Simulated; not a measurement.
# H3S+ (singlet): trial inputs and their diagnosis

2 inputs are run for H3S+ (singlet) as typed; the log has to tell whether the result can be used and what must change.

The runs use an electronic-structure code, Gaussian basis; the settings change from run to run.

16 further runs of the same task are left out: 7 that didn't finish, 9 set aside as unsound or not needed. Runs told in other sessions of the task aren't counted.

### 1 The geometry

The geometry is a PBE0/def2-TZVP stationary point (not a proven minimum) of the parent state, kept for this charge and spin.

4 atoms, charge 1, spin multiplicity 1.

Atoms are counted from 1 here; the program's logs count them from 0.

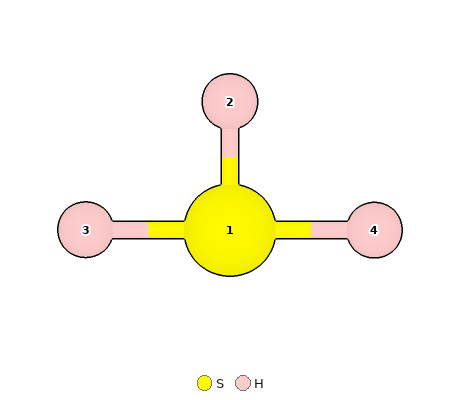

The structure; sulfur yellow, hydrogen pink; atoms are numbered from 1 in the order of the file.

### 2 Input 1

in.yaml reads:

```yaml
crystal:
  periodic: [false, false, false]
  atoms:
    - {symbol: S, position_ang: [0.000000, -0.039104, 0.000000]}
    - {symbol: H, position_ang: [0.000000, 1.318376, 0.000000]}
    - {symbol: H, position_ang: [0.000000, -0.037193, 1.520127]}
    - {symbol: H, position_ang: [0.000000, -0.037193, -1.520127]}
basis:
  gaussian: {orbitals: 6-31G}
total_charge: 1
magnetization: {spin_polarized: true, initial_magnetization: 0}
correlation: {method: ccsd, electrons: outside_noble_gas}
nroots: 3
output: {forces: true}
```

On the command line:

```bash
$ dft run in.yaml --threads 1 --pin off --events-out ev --progress --plain --max-ram 2393MiB
```

What it wrote:

```text
Error: YAML parse error: error: line 13 column 1: unknown field `nroots`, expected one of crystal, accuracy, basis, kpoints, hamiltonian, magnetization, projection, total_charge, correlation, batch, efield, external_charges, scf, relax, neb, saddle, md, ramp, phonons, dielectric, real_time, elastic, magnetic_configurations, gw, evaluate, workflow, output, checkpoint, execution
  --> <input>:13:1
   |
11 | magnetization: {spin_polarized: true, initial_magnetization: 0}
12 | correlation: {method: ccsd, electrons: outside_noble_gas}
13 | nroots: 3
   | ^ unknown field `nroots`, expected one of crystal, accuracy, basis, kpoints, hamiltonian, magnetization, projection, total_charge, correlation, batch, efield, external_charges, scf, relax, neb, saddle, md, ramp, phonons, dielectric, real_time, elastic, magnetic_configurations, gw, evaluate, workflow, output, checkpoint, execution
14 | output: {forces: true}
   |
```

It took 0.03 s on 1 thread of Arm Neoverse V1, shared host.

Diagnosis: The run was refused. The input holds a key that the program doesn't read here. Fix: remove it or spell it as the reference does.

### 3 Input 2

in.yaml reads:

```yaml
crystal:
  periodic: [false, false, false]
  atoms:
    - {symbol: S, position_ang: [0.000000, -0.039104, 0.000000]}
    - {symbol: H, position_ang: [0.000000, 1.318376, 0.000000]}
    - {symbol: H, position_ang: [0.000000, -0.037193, 1.520127]}
    - {symbol: H, position_ang: [0.000000, -0.037193, -1.520127]}
basis:
  gaussian: {orbitals: "6-31G*", point_charges: [{charge: 1.00, position_ang: [4.900, -0.647, -0.176]}]}
total_charge: 1
correlation: {method: fic_mrcisd_q_relaxed, electrons: outside_noble_gas, active_space: {window: {electrons: 6, orbitals: 5}}}
frozen_core: true
```

The command is unchanged.

What it wrote:

```text
Error: YAML parse error: error: line 12 column 1: unknown field `frozen_core`, expected one of crystal, accuracy, basis, kpoints, hamiltonian, magnetization, projection, total_charge, correlation, batch, efield, external_charges, scf, relax, neb, saddle, md, ramp, phonons, dielectric, real_time, elastic, magnetic_configurations, gw, evaluate, workflow, output, checkpoint, execution
  --> <input>:12:1
   |
10 | total_charge: 1
11 | correlation: {method: fic_mrcisd_q_relaxed, electrons: outside_no…
12 | frozen_core: true
   | ^ unknown field `frozen_core`, expected one of crystal, accuracy, basis, kpoints, hamiltonian, magnetization, projection, total_charge, correlation, batch, efield, external_charges, scf, relax, neb, saddle, md, ramp, phonons, dielectric, real_time, elastic, magnetic_configurations, gw, evaluate, workflow, output, checkpoint, execution
```

It took 0.03 s on 1 thread of Arm Neoverse V1, shared host.

Diagnosis: The run was refused. The input holds a key that the program doesn't read here. Fix: remove it or spell it as the reference does.

### 4 How the runs ended

```
input                          level    ended                                                     cause    time
    1              CCSD on UHF/6-31G  refused  the input holds a key that the program doesn't read here  0.03 s
    2  MRCISD+Q(relaxed)(6,5)/6-31G*  refused  the input holds a key that the program doesn't read here  0.03 s
```

2 refused.
